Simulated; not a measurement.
## Run report: SnSiH7ClO2, geometry relaxation (part 1 of 2)

SnSiH7ClO2, computed with RKS BHLYP-D4/def2-SVP.

The input holds or restrains some coordinates. It belongs to a series of runs on one base structure; here: pulled along the bonds that form and break, towards end A. Figures and captions count atoms from 1; the log counts them from 0 in places.

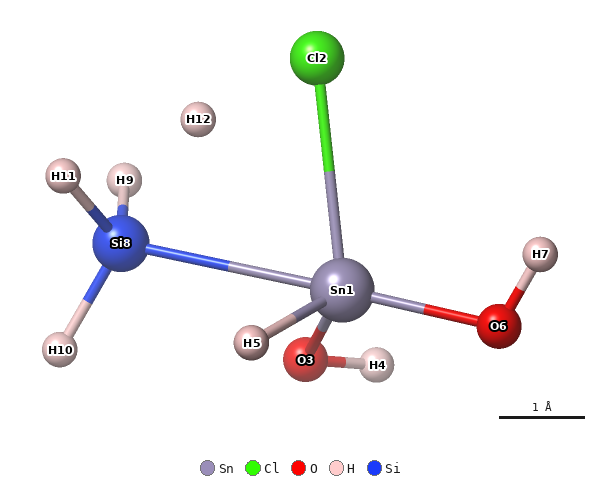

**Figure 1.** The input geometry (ball-and-stick view, seen at a tilt; atoms are numbered from 1 in the order of the input). Sticks mark near contacts. Bond lengths as drawn: Cl–Sn 2.76 Å, H–O 1.01 Å, H–Si 1.46 Å, H–Sn 1.74 Å, O–Sn 1.96 Å and Si–Sn 2.80 Å.

**Summary**

```csv
quantity,value
outcome,converged under the restraints of the input
total energy,−30427.4131 eV
mean-field energy,−30427.0003 eV
"largest force (length of the vector) at the end, held atoms and coordinates included",0.618 eV/Å
hardware,"4 threads of Arm Neoverse V2, 24 GiB of memory available, shared host"
wall time,34 s (CPU time 2.1 min)
peak memory,0.34 GiB
```

**Input file**
```yaml
crystal:
  periodic: [false, false, false]
  atoms:
    - { symbol: Sn, position_ang: [0.0, 0.0, 0.0] }
    - { symbol: Cl, position_ang: [0.0, 0.0, 2.76] }
    - { symbol: O, position_ang: [1.8483, 0.0, -0.6527] }
    - { symbol: H, position_ang: [2.1646, -0.9521, -0.7693] }
    - { symbol: H, position_ang: [-0.8195, 1.4198, -0.5794] }
    - { symbol: O, position_ang: [-0.9232, -1.5994, -0.6527] }
    - { symbol: H, position_ang: [-1.3778, -2.065, 0.1197] }
    - { symbol: Si, position_ang: [1.4685, 2.2145, 0.8829] }
    - { symbol: H, position_ang: [2.5915, 1.761, 1.6982] }
    - { symbol: H, position_ang: [1.9726, 2.9559, -0.2694] }
    - { symbol: H, position_ang: [0.6081, 3.0831, 1.681] }
    - { symbol: H, position_ang: [0.8528, 1.286, 2.2208] }
basis:
  gaussian: { orbitals: def2-SVP }
hamiltonian:
  xc: { name: BHLYP }
  dispersion: d4
relax:
  f_tol: 0.15
  max_steps: 25
  restrain:
    - { distance: [0, 7], at: 3.7, k: 30.0 }
    - { distance: [11, 1], at: 2.57, k: 30.0 }
    - { distance: [0, 1], at: 2.41, k: 30.0 }
    - { distance: [11, 7], at: 1.46, k: 30.0 }
```

Launched with:
```bash
dft run input.yaml --threads 4 --pin off --max-ram 5120MiB --backend cpu --events-out ev --progress --plain --runs-dir out
```

**Output**
```
The last accepted step is kept in [file] (removed where the run ends without a failure and the disk answers)
Engine: dft, aarch64-unknown-linux-gnu
Functional definition: BHLYP
  parameter a = 0.5
  exchange = (1 - a)*b88_x + a*exact_x
  correlation = lyp_c
1375 factors; integrals over basis functions are off by at most 4.2e-4 eV
mean field evaluation 1: about -30414.8852 eV, gradient 6.1e1 eV
mean field evaluation 2: about -30405.6260 eV, gradient 9.2e1 eV
mean field evaluation 4: about -30422.1183 eV, gradient 3.3e0 eV
mean field evaluation 8: about -30422.1496 eV, gradient 1.0e-1 eV
mean field evaluation 16: about -30422.1496 eV, gradient 2.0e-4 eV
mean field -30422.14964256 eV, -1117.9933784906 hartree, gradient 2.5e-5 eV, S^2 0.000000; 0 other end points of the search recorded, 0 dependent functions left out
the calculation of the forces begins
reference -30422.14984270 eV, -1117.9933858455 hartree; 38, 38 occupied and 87, 87 virtual orbitals, 1375 factors
relax step   1: F+E_penalty+E_count = -30422.59958493 eV  Δ(F+E_penalty+E_count) = +0.000e0 eV  max|allowed force component| = 3.480e0 eV/Å  E_restraint = 28.29767004 eV  max|allowed force component, restraints' pulls added| = 2.465e1 eV/Å  Δτ_max = 0.0000 Å  (30 SCF iters, accepted)
  distance Sn 0 - Si 7 = 2.8000 Å
  distance H 11 - Cl 1 = 1.6346 Å
  distance Sn 0 - Cl 1 = 2.7600 Å
  distance H 11 - Si 7 = 1.7410 Å
these checks for a lower state are left out or cut short: starts, cluster_reference, orbital_swaps, neighbouring_geometries, increment
1375 factors; integrals over basis functions are off by at most 6.9e-4 eV
mean field -30422.32547855 eV, -1117.9998403439 hartree, gradient 1.3e-5 eV, S^2 0.000000; 0 other end points of the search recorded, 0 dependent functions left out
[... from here on the field's lines of each further geometry are left out, up to the last ...]
relax step   2: F+E_penalty+E_count = -30422.76379578 eV  Δ(F+E_penalty+E_count) = -1.642e-1 eV  max|allowed force component| = 4.459e0 eV/Å  E_restraint = 12.07460724 eV  max|allowed force component, restraints' pulls added| = 1.581e1 eV/Å  Δτ_max = 0.1932 Å  (36 SCF iters, accepted)
relax step   3: F+E_penalty+E_count = -30423.37105215 eV  Δ(F+E_penalty+E_count) = -6.073e-1 eV  max|allowed force component| = 5.308e0 eV/Å  E_restraint = 3.47494900 eV  max|allowed force component, restraints' pulls added| = 8.073e0 eV/Å  Δτ_max = 0.1948 Å  (34 SCF iters, accepted)
relax step   4: F+E_penalty+E_count = -30424.68537985 eV  Δ(F+E_penalty+E_count) = -1.314e0 eV  max|allowed force component| = 3.515e0 eV/Å  E_restraint = 0.46684110 eV  max|allowed force component, restraints' pulls added| = 2.592e0 eV/Å  Δτ_max = 0.1937 Å  (32 SCF iters, accepted)
relax step   5: F+E_penalty+E_count = -30426.05825801 eV  Δ(F+E_penalty+E_count) = -1.373e0 eV  max|allowed force component| = 1.622e0 eV/Å  E_restraint = 0.10198629 eV  max|allowed force component, restraints' pulls added| = 2.008e0 eV/Å  Δτ_max = 0.1983 Å  (30 SCF iters, accepted)
relax step   6: F+E_penalty+E_count = -30426.85683324 eV  Δ(F+E_penalty+E_count) = -7.986e-1 eV  max|allowed force component| = 1.153e0 eV/Å  E_restraint = 0.04211291 eV  max|allowed force component, restraints' pulls added| = 1.060e0 eV/Å  Δτ_max = 0.1950 Å  (28 SCF iters, accepted)
relax step   7: F+E_penalty+E_count = -30427.23004104 eV  Δ(F+E_penalty+E_count) = -3.732e-1 eV  max|allowed force component| = 6.126e-1 eV/Å  E_restraint = 0.01047269 eV  max|allowed force component, restraints' pulls added| = 6.126e-1 eV/Å  Δτ_max = 0.1949 Å  (27 SCF iters, accepted)
relax step   8: F+E_penalty+E_count = -30427.34711920 eV  Δ(F+E_penalty+E_count) = -1.171e-1 eV  max|allowed force component| = 5.640e-1 eV/Å  E_restraint = 0.00843114 eV  max|allowed force component, restraints' pulls added| = 1.767e-1 eV/Å  Δτ_max = 0.1999 Å  (28 SCF iters, accepted)
relax step   9: F+E_penalty+E_count = -30427.37620384 eV  Δ(F+E_penalty+E_count) = -2.908e-2 eV  max|allowed force component| = 5.417e-1 eV/Å  E_restraint = 0.01048055 eV  max|allowed force component, restraints' pulls added| = 1.644e-1 eV/Å  Δτ_max = 0.1907 Å  (28 SCF iters, accepted)
relax step  10: F+E_penalty+E_count = -30427.39530643 eV  Δ(F+E_penalty+E_count) = -1.910e-2 eV  max|allowed force component| = 6.210e-1 eV/Å  E_restraint = 0.00961964 eV  max|allowed force component, restraints' pulls added| = 8.632e-2 eV/Å  Δτ_max = 0.2000 Å  (29 SCF iters, accepted)
relax step  11: F+E_penalty+E_count = -30427.40091750 eV  Δ(F+E_penalty+E_count) = -5.611e-3 eV  max|allowed force component| = 6.187e-1 eV/Å  E_restraint = 0.01080838 eV  max|allowed force component, restraints' pulls added| = 2.781e-1 eV/Å  Δτ_max = 0.1951 Å  (28 SCF iters, accepted)
the calculation of the forces begins
reference -30427.00031659 eV, -1118.1716374732 hartree; 38, 38 occupied and 87, 87 virtual orbitals, 1375 factors
relax step  12: F+E_penalty+E_count = -30427.41289206 eV  Δ(F+E_penalty+E_count) = -1.197e-2 eV  max|allowed force component| = 5.677e-1 eV/Å  E_restraint = 0.01041488 eV  max|allowed force component, restraints' pulls added| = 3.584e-2 eV/Å  Δτ_max = 0.0998 Å  (28 SCF iters, accepted)
```

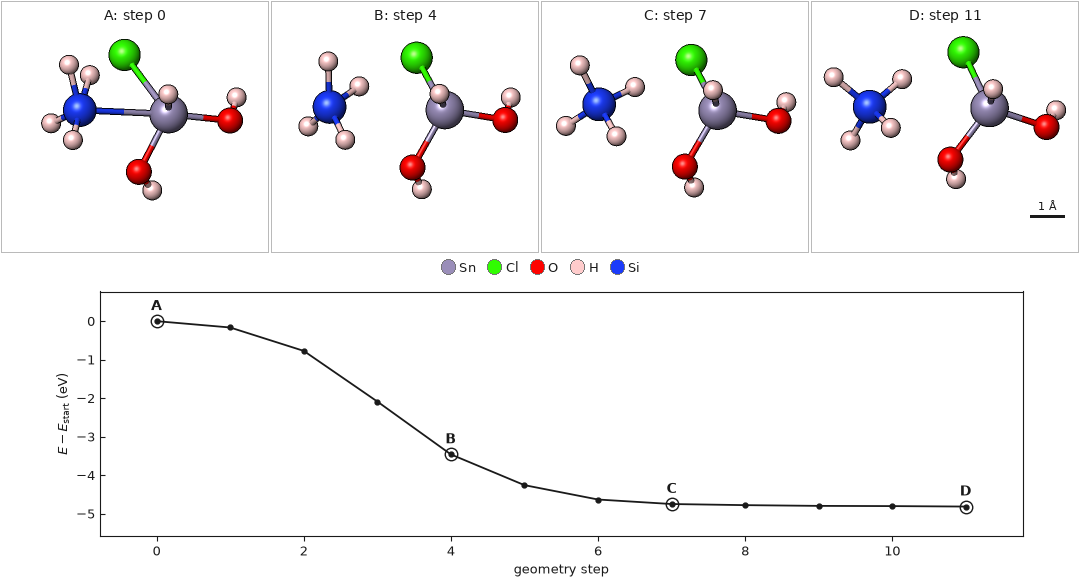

**Figure 2.** Frames of the restrained relaxation (ball-and-stick view, seen at a tilt) above the curves, on which the letters mark them (the first geometry is step 0 here and step 1 in the log).

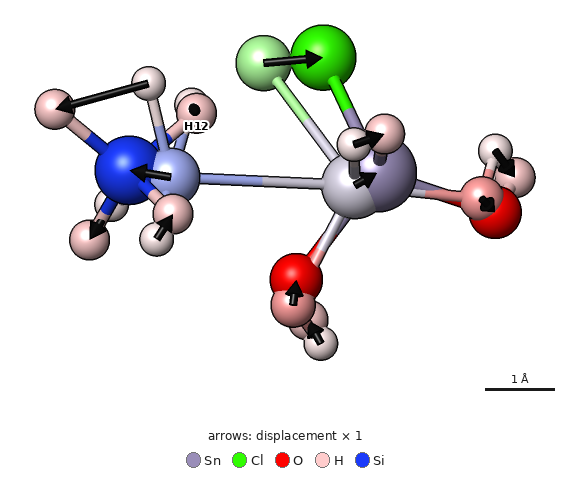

**Figure 3.** Start (faint) and end (solid) with the displacements as black arrows, at true length (ball-and-stick view, seen at a tilt). The two geometries are laid on each other by the best rigid fit. The atom that moves furthest after the best rigid fit is H11 (1.42 Å). Largest moves by element: H 1.42 Å, Cl 0.88 Å, Si 0.62 Å, O 0.38 Å, Sn 0.38 Å. Among the contacts that change: Sn1–Si8 2.800 → 3.703 Å, Sn1–Cl2 2.760 → 2.389 Å, Si8–H12 1.741 → 1.469 Å, Sn1–H5 1.739 → 1.682 Å. Bonds break: Sn1–Si8 (2.80 → 3.70 Å). Among the angles that change: H10–Si8–H12 178.1° → 110.1°, H9–Si8–H12 71.2° → 110.5°, H11–Si8–H12 71.9° → 107.9°. The energy falls by 4.813 eV in 11 geometry steps. The largest force component goes from 3.5 to 0.57 eV/Å. (Atoms are counted from 1 in the order of the input.)

```
  distance Sn 0 - Si 7 = 3.7034 Å
  distance H 11 - Cl 1 = 2.5819 Å
  distance Sn 0 - Cl 1 = 2.3887 Å
  distance H 11 - Si 7 = 1.4692 Å
1375 factors; integrals over basis functions are off by at most 6.2e-4 eV
mean field -30427.00010939 eV, -1118.1716298585 hartree, gradient 1.1e-5 eV, S^2 0.000000; 1 other end points of the search recorded, 0 dependent functions left out
the calculation of the forces begins
reference -30427.00031659 eV, -1118.1716374732 hartree; 38, 38 occupied and 87, 87 virtual orbitals, 1375 factors
Total energy: -30427.41309926 eV, -1118.1868069565 hartree
Atom 0 at    -0.314387    -0.204575    -0.008577 Å, force    -0.156908    -0.177657     0.561120 eV/Å
Atom 1 at    -0.640116    -0.445965     2.345419 Å, force    -0.098364    -0.223013    -0.567691 eV/Å
Atom 2 at     1.592446     0.017775    -0.375850 Å, force    -0.026071     0.033854    -0.004967 eV/Å
Atom 3 at     2.094755    -0.795379    -0.396251 Å, force     0.021833    -0.014643     0.010424 eV/Å
Atom 4 at    -1.192449     1.082233    -0.644022 Å, force     0.010843     0.025082     0.014222 eV/Å
Atom 5 at    -0.811878    -1.940583    -0.761747 Å, force     0.003368     0.012494     0.023625 eV/Å
Atom 6 at    -1.172287    -2.558227    -0.127263 Å, force    -0.003000    -0.025197     0.003892 eV/Å
Atom 7 at     1.771757     2.574305     1.272513 Å, force     0.281546     0.250374    -0.047648 eV/Å
Atom 8 at     3.106172     1.964739     1.445361 Å, force    -0.009180    -0.002839    -0.001927 eV/Å
Atom 9 at     1.526444     2.922686    -0.143557 Å, force    -0.002669     0.003015    -0.011127 eV/Å
Atom 10 at     1.701656     3.820709     2.075277 Å, force     0.000186    -0.001839     0.003177 eV/Å
Atom 11 at     0.723786     1.666081     1.757797 Å, force    -0.021585     0.120368     0.016901 eV/Å
Dipole moment:    -0.147784    -0.181326    -0.147066 e Å
```

**Trajectory as extended XYZ (Å, eV, eV/Å), 12 frames, from step=1 to step=12**
```
12
Properties=species:S:1:pos:R:3:forces:R:3 step=1 energy=-30422.59958
Sn    0.0000    0.0000    0.0000    0.1593   2.9079   0.3916
Cl    0.0000    0.0000    2.7600   -0.0824  -0.0916   0.0725
O     1.8483    0.0000   -0.6527    0.9967  -3.4799  -0.7630
H     2.1646   -0.9521   -0.7693   -0.2995   2.2363  -0.0309
H    -0.8195    1.4198   -0.5794   -0.7012  -0.7379  -0.3254
O    -0.9232   -1.5994   -0.6527   -0.9262  -1.2805   2.6121
H    -1.3778   -2.0650    0.1197    0.9611   0.8498  -2.0012
Si    1.4685    2.2145    0.8829    0.3817   0.0133   0.4892
H     2.5915    1.7610    1.6982    0.9339   0.4814   0.4620
H     1.9726    2.9559   -0.2694   -0.1488  -0.1211  -0.4828
H     0.6081    3.0831    1.6810   -0.0490   1.1482   0.4073
H     0.8528    1.2860    2.2208   -1.2256  -1.9258  -0.8314
```
